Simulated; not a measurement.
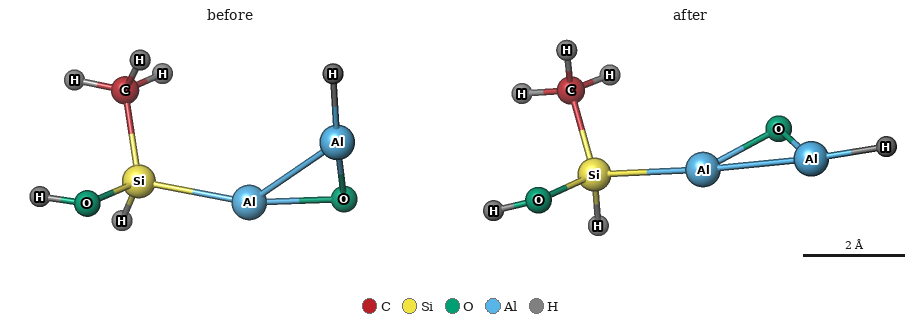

The structure of CH$_{6}$Al$_{2}$O$_{2}$Si (coarse preliminary run) before (left) and after (right) a relaxation, at one scale.

Style: ball-and-stick. Shown at a tilt.

The start comes from a force field.

These are results of RKS PBE-D4/def2-SVP, not measurements. (force threshold 0.03 eV/Å; at most 200 steps)

### Summarise the run.

After 22 accepted moves (23 points after the start) the energy has fallen by 1.946 eV. The largest force component goes from 3 to 0.0032 eV/Å. The line search rejected the trial step at point 13 of the run, counted from 0. The forces were under the threshold at step 16 (counted from 0), but the run went on from there. The atom that moves furthest after the best rigid fit is an H atom (2.35 Å). Largest moves by element: H 2.35 Å, O 1.52 Å, Al 0.90 Å, C 0.41 Å, Si 0.18 Å. Among the contacts that change: Al–Si 2.336 → 2.479 Å, Al–O 1.893 → 1.776 Å, Al–O 1.867 → 1.775 Å, Al–Al 2.468 → 2.399 Å. Among the angles between lasting bonds that change: Al–Al–H 130.4° → 173.5°, Si–Al–Al 137.0° → 175.4°, O–Al–H 159.5° → 126.0°.

Time and hardware: the run behind this (12 atoms in its input) took 45 s on 4 threads of Arm Neoverse V1. Launch command: `dft run in.yaml --threads 4 --pin off --events-out ev --progress --plain --max-ram 10444MiB`. The host was shared with other jobs. The program was a development build.
